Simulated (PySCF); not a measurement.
**C$_{3}$H$_{7}$FO$_{3}$Si$_{2}$: density, localisation and related maps**

```xyz
16

O     1.3811    1.3267    0.0023
C     1.4717    0.1592    0.3020
O     2.6549   -0.4568    0.4182
C     0.3100   -0.7363    0.4898
Si   -0.2809   -1.0926   -1.3152
O    -1.1356    0.2693   -1.5215
Si   -1.4376    1.2982   -0.2527
C    -0.8302    0.0692    1.1030
F    -0.4249    0.6528    2.2952
H     3.3755    0.1721    0.2546
H     0.5957   -1.6073    1.0766
H    -1.1697   -2.2483   -1.3103
H     0.7996   -1.1063   -2.2873
H    -0.7765    2.5652   -0.4534
H    -2.8982    1.3560   -0.2006
H    -1.6426   -0.6124    1.3879
```

Geometry: GFN2-xTB.

All numbers below come from PBE0/pcSseg-1, SCF density, gas phase, non-relativistic in PySCF 2.14.0.

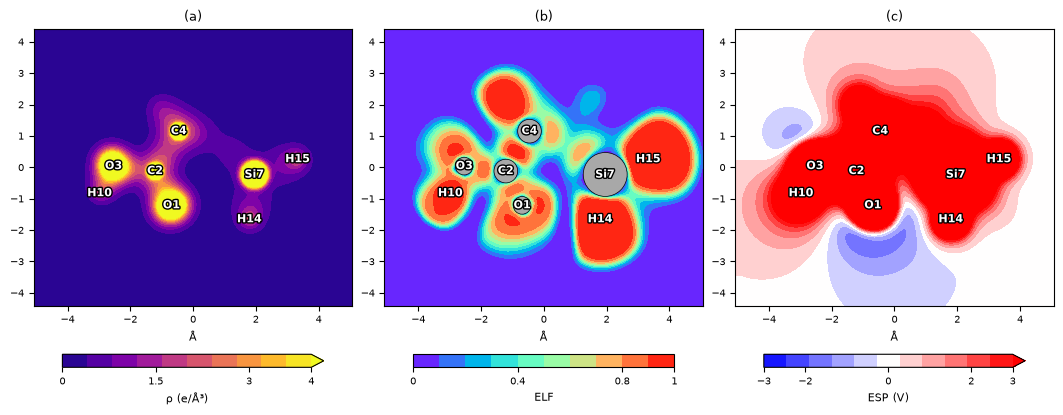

Figure 1. (a) total electron density; (b) ELF; (c) electrostatic potential on the plane of atoms O1, C2 and C4. Grey discs cover the atomic cores in the ELF map.

Question: Interpret the plot.

Answer:
- The section cuts through O, C, Si and H sites.
- C–O (1.21 Å): the density is about 3.3 e/Å³ at the midpoint; the ELF peaks at about 0.85 between the atoms: a multiple bond.
- C–C (1.48 Å): ρ is about 1.8 e/Å³ halfway; the ELF peaks at about 0.95 between the atoms, as expected for a covalent bond.
- O–H (0.97 Å): ρ at the midpoint is about 3.7 e/Å³; the ELF climbs to about 1 towards the hydrogen, as it does in any bond to H: an ordinary covalent bond to hydrogen.
- C–O (1.34 Å): ρ at the midpoint is about 2.5 e/Å³; the ELF peaks at about 0.90 between the atoms, as expected for a shared but strongly polarised pair.
- The ELF also peaks beside O1 and O3, away from the bonds: lone-pair regions.
- In this plane, outside the dense part of the molecule, the potential is most negative (−1.7 V) near O1.

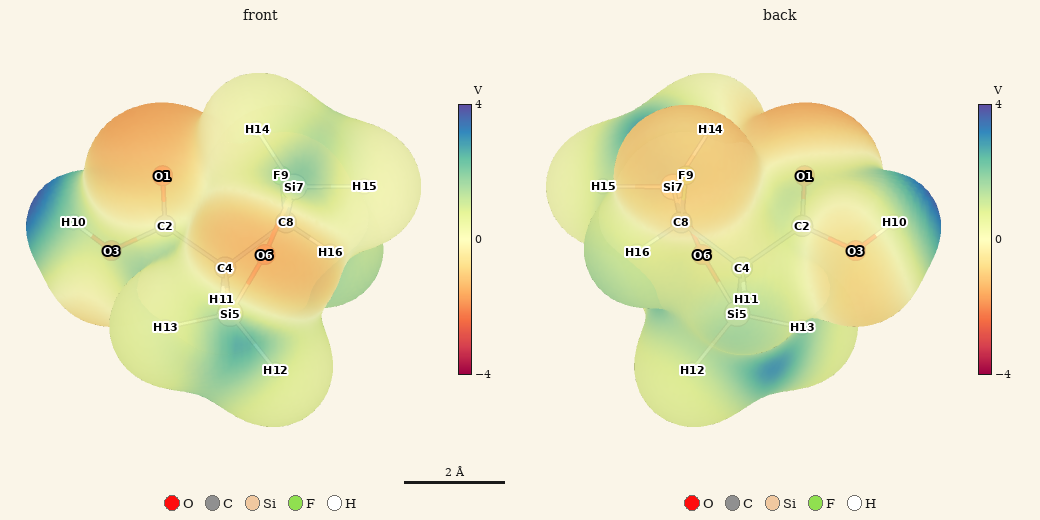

Figure 2. The electrostatic potential painted on the density surface at 0.004 e/bohr³, seen from the front and from behind; the colour scale runs from red (negative) to blue (positive).

Question: Where is the surface potential most negative and most positive?

Answer: The most negative region (about −1.6 V) lies over O1, the most positive (about +3.5 V) over H10. O1 is a likely acceptor of a hydrogen bond.

The PBE0/pcSseg-1 NMR shielding run behind this (16 atoms in its input) took 52 s on one thread of Arm Neoverse V1, with a peak memory of 0.89 GiB. The host was shared with other jobs, which can slow a run.
